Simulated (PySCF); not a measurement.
NMR shielding calculation of C₄H₁₂BN

System: C₄H₁₂BN (aminodiethylborane), SMILES CCB(N)CC.
Method: GIAO wB97X-D/pcSseg-2 NMR shielding, non-relativistic, IEF-PCM chloroform (PySCF 2.14.0).

The geometry comes from this level: PBE0-D3(BJ)/def2-TZVP. Figures and captions count atoms from 1; the log counts them from 0 in places.

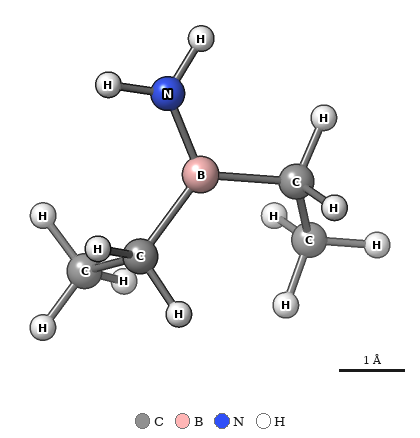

**Figure 1.** The structure as given in the input (ball-and-stick view, seen at a tilt).

Input
```
{"job": {"kind": "nmr", "xc": "wB97X-D", "basis": "pcSseg-2", "pop": false, "solvent": "chloroform"}, "charge": 0, "multiplicity": 1}
C      1.678624     0.915479    -0.649898
C      1.330565    -0.040119     0.497258
B      0.002874    -0.853872     0.204081
N      0.092818    -2.044433    -0.524304
C     -1.414148    -0.364093     0.706972
C     -1.701768     1.122521     0.509626
H      1.823786     0.372120    -1.587390
H      2.595662     1.474858    -0.446915
H      0.882127     1.643944    -0.820238
H      2.172039    -0.725928     0.653549
H      1.232095     0.536910     1.423127
H     -0.709963    -2.591426    -0.785090
H      0.965740    -2.436628    -0.835111
H     -1.446371    -0.583336     1.784604
H     -2.221797    -0.960623     0.265816
H     -0.941374     1.742391     0.991788
H     -1.713072     1.390087    -0.550432
H     -2.669910     1.408783     0.928318
```

The first line tells a small driver script what to run in PySCF; the rest is the geometry in Å.

Hardware: 2 CPU threads, shared host.

Run as:
```bash
OMP_NUM_THREADS=2 python <driver script> task.json out
```

Output
```
coarse grid: 13936 points
cycle   1  E = -239.2791214272  dE =  5.593e-01  |g| = 4.382e-01  |ddm| = 2.584e+00
cycle   2  E = -239.3024303675  dE = -2.331e-02  |g| = 3.529e-01  |ddm| = 4.933e-01
cycle   3  E = -239.3288893299  dE = -2.646e-02  |g| = 3.773e-02  |ddm| = 1.932e-01
cycle   4  E = -239.3291875528  dE = -2.982e-04  |g| = 2.294e-02  |ddm| = 4.089e-02
cycle   5  E = -239.3293041012  dE = -1.165e-04  |g| = 3.112e-03  |ddm| = 1.641e-02
cycle   6  E = -239.3293074564  dE = -3.355e-06  |g| = 7.949e-04  |ddm| = 5.017e-03
final grid: 131496 points
cycle   7  E = -239.3361784351  dE = -3.147e-04  |g| = 9.317e-03  |ddm| = 7.008e-02
cycle   8  E = -239.3361852740  dE = -6.839e-06  |g| = 8.102e-03  |ddm| = 1.248e-02
cycle   9  E = -239.3361983786  dE = -1.310e-05  |g| = 6.960e-04  |ddm| = 4.030e-03
cycle  10  E = -239.3361984619  dE = -8.337e-08  |g| = 4.928e-04  |ddm| = 1.086e-03
cycle  11  E = -239.3361985165  dE = -5.458e-08  |g| = 5.288e-05  |ddm| = 3.683e-04
cycle  12  E = -239.3361985179  dE = -1.384e-09  |g| = 1.978e-05  |ddm| = 1.387e-04
cycle  13  E = -239.3361985180  dE = -1.489e-10  |g| = 4.213e-06  |ddm| = 3.962e-05
```

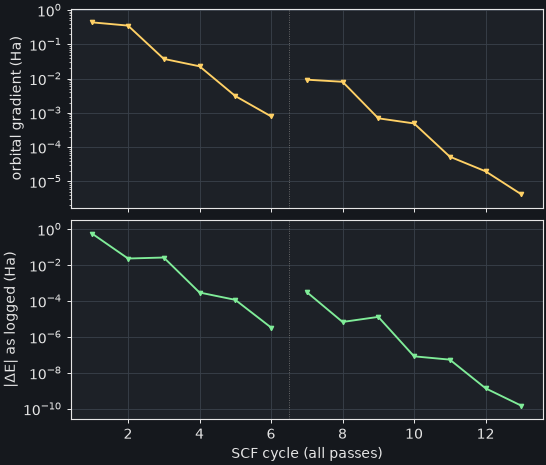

**Figure 2.** Convergence of the self-consistent field: orbital gradient and size of the energy change against the SCF cycle. The dotted line marks the change from a coarse to the final integration grid. The first 6 cycles use a coarse grid, the final grid takes over at cycle 7, and the field converges after 13 cycles in all.

```
converged SCF energy = -239.3361985180

GIAO shielding tensors (ppm)
atom      isotropic    diamagn.    paramagn.     s11        s22        s33       span
  0 C      174.067     239.528     -65.461    163.647    172.133    186.420     22.772
  1 C      172.694     243.751     -71.058    167.545    174.289    176.248      8.702
  2 B       52.340     195.822    -143.482     16.254     27.441    113.326     97.072
  3 N      163.269     319.220    -155.951     78.976    199.245    211.587    132.611
  4 C      168.526     241.588     -73.062    163.283    164.333    177.963     14.680
  5 C      175.072     240.926     -65.854    168.624    172.677    183.916     15.292
  6 H       30.926      30.654       0.272     26.460     29.494     36.824     10.364
  7 H       30.446      28.562       1.884     26.049     27.498     37.789     11.740
  8 H       30.625      31.463      -0.838     25.482     30.826     35.567     10.085
  9 H       31.030      31.237      -0.207     27.462     28.883     36.743      9.281
 10 H       30.726      32.086      -1.359     27.560     29.226     35.391      7.831
 11 H       27.818      32.241      -4.423     22.721     25.567     35.167     12.446
 12 H       27.883      32.224      -4.340     22.615     25.785     35.251     12.636
 13 H       30.880      30.152       0.728     27.094     29.168     36.378      9.284
 14 H       30.894      31.459      -0.566     26.399     30.459     35.823      9.425
 15 H       30.397      31.416      -1.019     25.968     30.102     35.121      9.152
 16 H       30.805      31.124      -0.319     27.064     28.950     36.402      9.337
 17 H       30.489      28.592       1.896     25.667     28.037     37.762     12.096
```

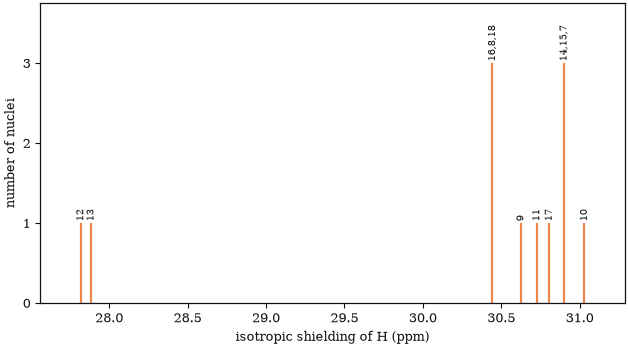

**Figure 3.** Isotropic shieldings of the hydrogen nuclei in this fixed geometry, labelled by atom number; shielding grows to the right, so chemical shift grows to the left. The least shielded is H12 (27.8 ppm), the most shielded H10 (31.0 ppm).

Summary

```tsv
quantity	value
outcome	converged
total energy	−239.336199 hartree
HOMO	−9.61 eV
LUMO	2.20 eV
dipole moment	1.57 D
isotropic shielding, C	168.5 to 175.1 ppm
isotropic shielding, B	52.3 ppm
isotropic shielding, N	163.3 ppm
isotropic shielding, H	27.8 to 31.0 ppm
wall time	91 s (CPU time 3.2 min)
peak memory	2.5 GiB
```

Hardware used: 2 threads of Intel Xeon Platinum 8375C. The machine was shared with other jobs.
